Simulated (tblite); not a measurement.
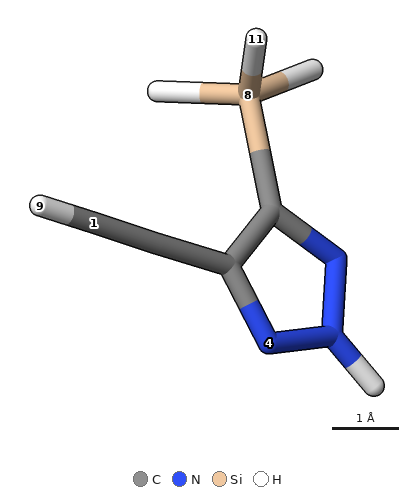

**Figure 1.** The structure as given in the input (stick view, seen at a tilt; atoms are numbered from 1 in the order of the input).

## Frequency calculation, with input and output: C4H5N3Si

- system: C4H5N3Si
- method: GFN2-xTB harmonic vibrations, gas phase (tblite 0.8.0)

It belongs to a series of runs on one base structure; here: H replaced by ethynyl.

**Input file**
```
{"job": {"kind": "ir", "xc": "GFN2-xTB", "basis": "xTB"}, "charge": 0, "multiplicity": 1}
C     -1.659189    -2.382957     0.335294
C     -0.693739    -1.684471     0.190751
C      0.415359    -0.841163     0.020966
N      1.670823    -1.267881    -0.066036
N      2.373759    -0.169097    -0.215074
N      1.679985     0.947580    -0.232004
C      0.416087     0.578377    -0.084694
Si    -1.009827     1.790341    -0.039025
H     -2.495714    -3.002487     0.461754
H      3.378053    -0.185725    -0.309772
H     -1.694768     1.628909     1.246331
H     -1.920462     1.453498    -1.136451
H     -0.464755     3.135562    -0.189767
```

The first line tells a small driver script what to run in tblite; the rest is the geometry in Å.

Machine: 1 CPU thread, shared host.

Launched with:
```bash
OMP_NUM_THREADS=1 python <driver script> task.json out
```

**Output**
```
mode    cm-1     km/mol
  1      39.0      0.05
  2      90.5      0.21
  3     140.4      0.18
  4     179.2      1.29
  5     194.9      1.06
  6     398.4      0.09
  7     413.1      2.39
  8     483.6     18.99
  9     539.1     55.57
 10     544.6     66.67
 11     584.4     32.03
 12     625.9     16.99
 13     630.5      1.84
 14     667.3      8.88
 15     676.9     53.97
 16     718.7     30.23
 17     767.3    159.85
 18     771.7    268.12
 19     790.4    361.51
 20     969.2     20.58
 21    1083.4     31.51
 22    1132.8     53.42
 23    1207.0     22.91
 24    1299.9     12.29
 25    1336.4     14.62
 26    1452.4     47.11
 27    1488.1     27.08
 28    2252.0    402.64
 29    2254.6    157.38
 30    2262.7      0.70
 31    2307.0    280.79
 32    3400.6      8.39
 33    3442.1     27.92
```

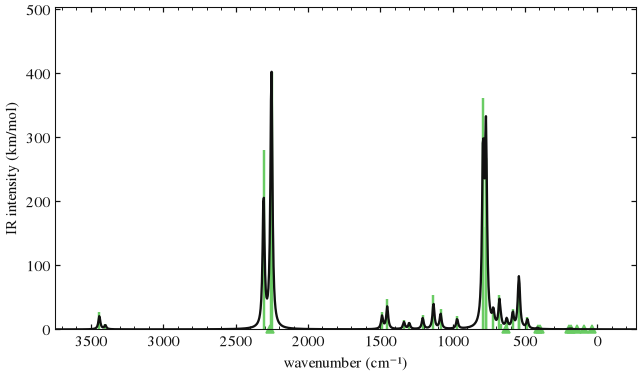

**Figure 2.** Harmonic infrared spectrum, unscaled: sticks (degenerate modes added up, dark ones marked on the axis) with a Lorentzian envelope of 16 cm⁻¹ full width, scaled to the tallest stick. 33 modes from 39 to 3442 cm⁻¹, none imaginary. The strongest line is at 2252 cm⁻¹ (403 km/mol).

**Summary**

```csv
quantity,value
outcome,converged
total energy,−585.2812 eV
zero-point energy,50.2410 kcal/mol
peak memory,0.18 GiB
```
